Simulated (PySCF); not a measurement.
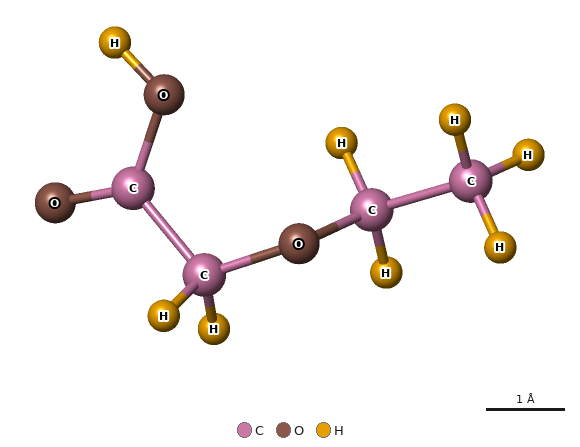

Starting structure of C$_{4}$H$_{8}$O$_{3}$. A ball-and-stick model, seen face on.

The start comes from GFN2-xTB.

Theory: PBE0-D3(BJ)/def2-SVP geometry optimisation, gas phase (PySCF 2.14.0, density-fitted response routines).

```xyz
15

C    -2.1231    0.9127   -0.6739
C    -1.0528   -0.0416   -0.1719
O     0.0027   -0.0541   -1.1168
C     1.0536   -0.9138   -0.7975
C     1.9856   -0.4375    0.3101
O     2.8256   -1.1336    0.8149
O     1.7953    0.8349    0.6531
H    -2.9518    0.9452    0.0276
H    -1.7022    1.9080   -0.7805
H    -2.4853    0.5853   -1.6442
H    -1.4623   -1.0589   -0.0640
H    -0.6840    0.2845    0.8101
H     0.6959   -1.9188   -0.5224
H     1.6627   -1.0085   -1.7034
H     2.4356    1.1044    1.3313
```

**Predict the outcome.**

Over 5 geometry steps the energy falls by 0.85 kcal/mol. The atom that moves furthest after the best rigid fit is H9 (0.090 Å). By element the largest moves are H 0.090 Å, O 0.072 Å, C 0.038 Å. Near-neighbour distances that change, for instance: C1–H10 1.086 → 1.100 Å, O3–C4 1.395 → 1.382 Å, C1–C2 1.519 → 1.508 Å, C2–O3 1.417 → 1.407 Å. Bond angles that change, for instance: C5–O7–H15 110.5° → 106.0°. The run took roughly 110 core-seconds on a shared host.

Final geometry:

```xyz
15

C    -2.1009    0.9205   -0.6593
C    -1.0643   -0.0704   -0.1935
O    -0.0074   -0.0818   -1.1215
C     1.0439   -0.9127   -0.7829
C     1.9744   -0.4063    0.3060
O     2.8128   -1.0909    0.8288
O     1.7917    0.8834    0.5994
H    -2.9614    0.9311    0.0257
H    -1.6711    1.9319   -0.6995
H    -2.4580    0.6587   -1.6663
H    -1.5012   -1.0871   -0.1116
H    -0.6940    0.2073    0.8121
H     0.7169   -1.9247   -0.4720
H     1.6716   -1.0469   -1.6797
H     2.4426    1.0962    1.2866
```

After the run, drawn alike:

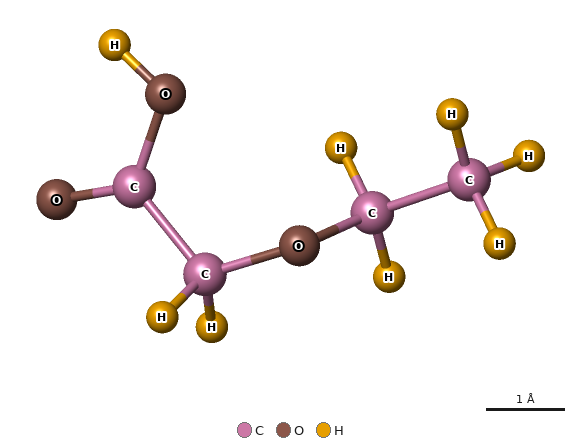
